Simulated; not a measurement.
# Which axis? Three views of LaBi

LaBi in the hexagonal space group P6₃/mmc; a = 5.639 Å and c = 6.594 Å. This is the relaxed structure, by r²SCAN.

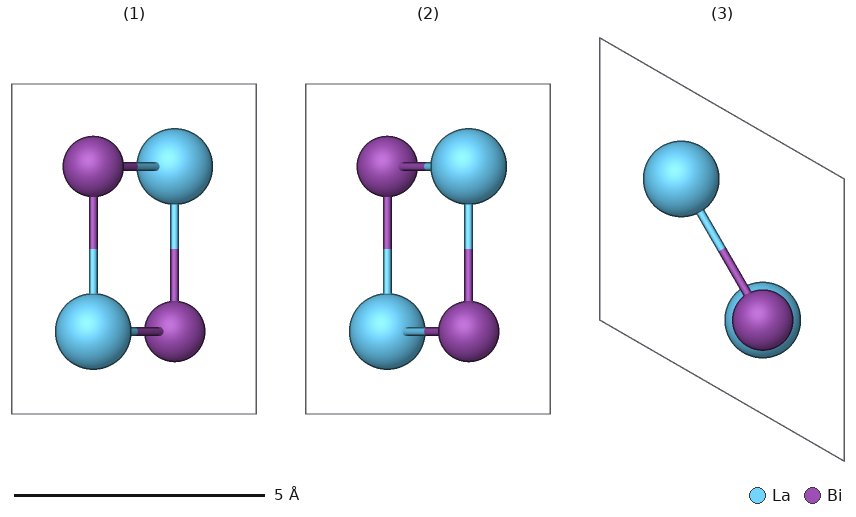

## Questions

1. Which panel looks down c?

## Answers

1. Panel (3). Down c the outline of a hexagonal cell is a rhombus with angles of 60° and 120°, 5.64 Å on a side. The other two show rectangles of 4.88 by 6.59 Å, since a and b make an angle of 120° and so one of them is seen foreshortened.

Atoms that lie behind one another merge in such a view: the 4 balls drawn show at 4 places down a, 4 places down b and 2 places down c.

The structure was constructed for the calculation and doesn't come from an experiment.

Measured cost: 28 s on 4 threads of Arm Neoverse V2, shared host (cell relaxation, r2SCAN, LaBi, 4 atoms, k-mesh 6×6×6, cutoff 500 eV).
